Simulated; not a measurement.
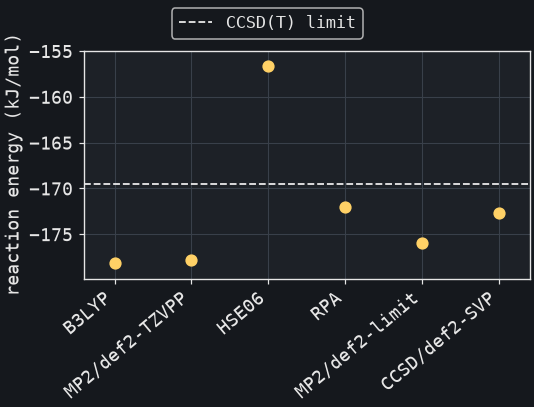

Electronic reaction energy of Si₂NH₆F (N[SiH2][SiH2]F) + HF (F) → SiNH₄F (N[SiH2]F) + SiH₃F (F[SiH3]) (SMILES in brackets) at several levels (functionals in def2-TZVPP unless a basis is named), isolated molecules at PBE0-D4 triple-zeta geometries, minima by their frequencies, no zero-point or thermal terms. The line is frozen-core CCSD(T) at the basis limit (MP2 extrapolated from triple and quadruple zeta, plus CCSD(T) less MP2 in a smaller set). RPA holds a correlation term that converges slowly with the basis, so part of the distance to the limit is basis error. The distance of MP2/def2-TZVPP and CCSD/def2-SVP to the limit includes basis error.

What range do the values span, the line included?

From −178.1 kJ/mol (B3LYP) to −156.7 kJ/mol (HSE06).

Give the values.

| level | kJ/mol | less CCSD(T) limit |
| --- | --- | --- |
| B3LYP | −178.1 | −8.7 |
| MP2/def2-TZVPP | −177.8 | −8.3 |
| HSE06 | −156.7 | 12.8 |
| RPA | −172.1 | −2.6 |
| MP2/def2-limit | −175.9 | −6.5 |
| CCSD/def2-SVP | −172.6 | −3.2 |
| CCSD(T) limit | −169.5 | 0.0 |

Known limits of this run: one conformer of each flexible molecule.
